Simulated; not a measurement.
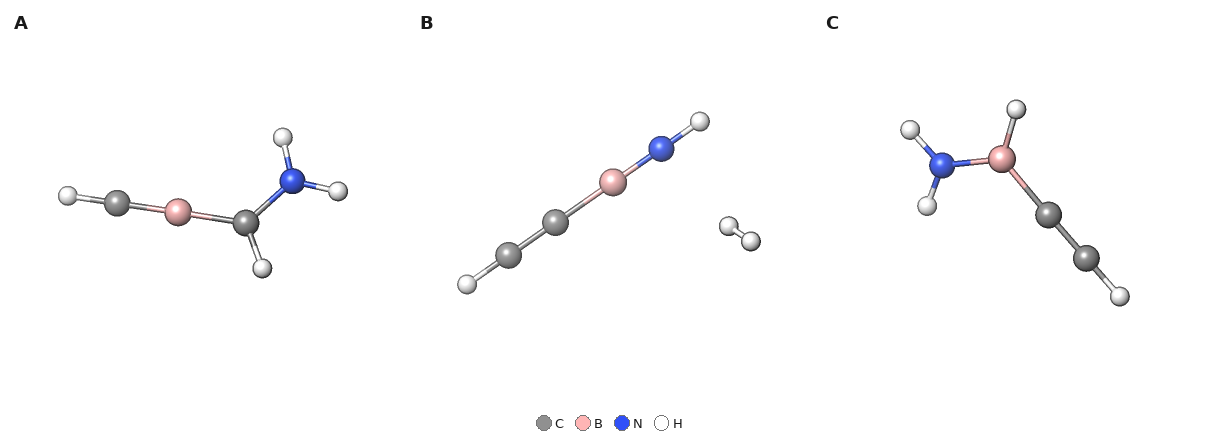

3 stationary structures of one formula. Geometries: PBE0-D4/def2-TZVP. Electronic energies: RHF-CCSD(T) (frozen core)/def2-TZVPP, without zero-point energy. No frequency run is at hand to confirm each as a minimum. Each is one conformer, not always the lowest.

> Which is lowest in energy, and by how much?

C is lowest (Cs); B lies 169.1 kJ/mol above it (Cs), A lies 291.4 kJ/mol above it (Cs).

Time and hardware: 3 timed runs behind this (CCSD(T)/def2-TZVPP) needed 27 to 34 s of wall time each, on 2 threads of Intel Xeon Platinum 8259CL. Shared hosts; development build.
